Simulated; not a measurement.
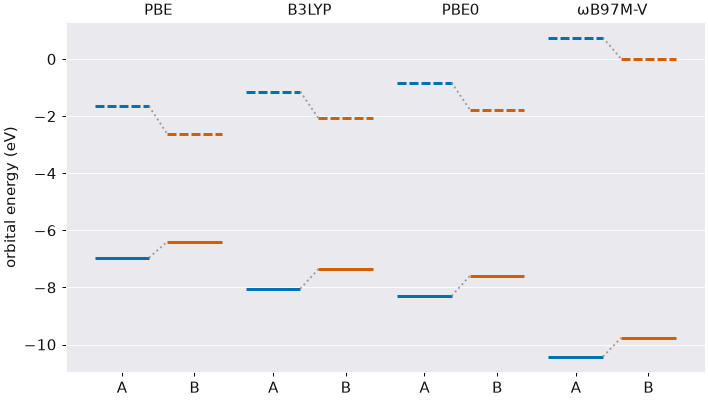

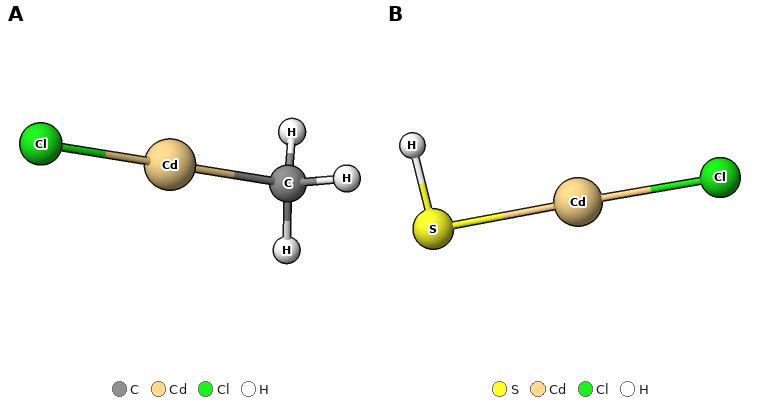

One change: A, CH₃CdCl (SMILES [CH3][Cd][Cl]), becomes B, CdHSCl (SMILES [SH][Cd][Cl]). CH₃ on Cd is replaced by SH. HOMO (solid) and LUMO (dashed) computed in def2-TZVPP at PBE0-D4/def2-TZVP geometries, both minima by their frequencies, gas phase. Empty levels above zero depend strongly on the basis.

Question: What does the change do to HOMO and LUMO?

Answer: PBE: the HOMO rises by 0.56 eV, the LUMO falls by 0.97 eV, and the separation goes from 5.31 to 3.78 eV. B3LYP: the HOMO rises by 0.69 eV, the LUMO falls by 0.93 eV, and the separation goes from 6.90 to 5.28 eV. PBE0: the HOMO rises by 0.70 eV, the LUMO falls by 0.94 eV, and the separation goes from 7.47 to 5.83 eV. ωB97M-V: the HOMO rises by 0.65 eV, the LUMO falls by 0.74 eV, and the separation goes from 11.17 to 9.78 eV.

Question: Do the functionals agree on the effect?

Answer: They agree on the direction for both levels; the HOMO shift lies between 0.56 and 0.70 eV and the LUMO shift between −0.97 and −0.74 eV, while the separations themselves differ by up to 6.0 eV between functionals.

Caveats: core potentials past krypton.
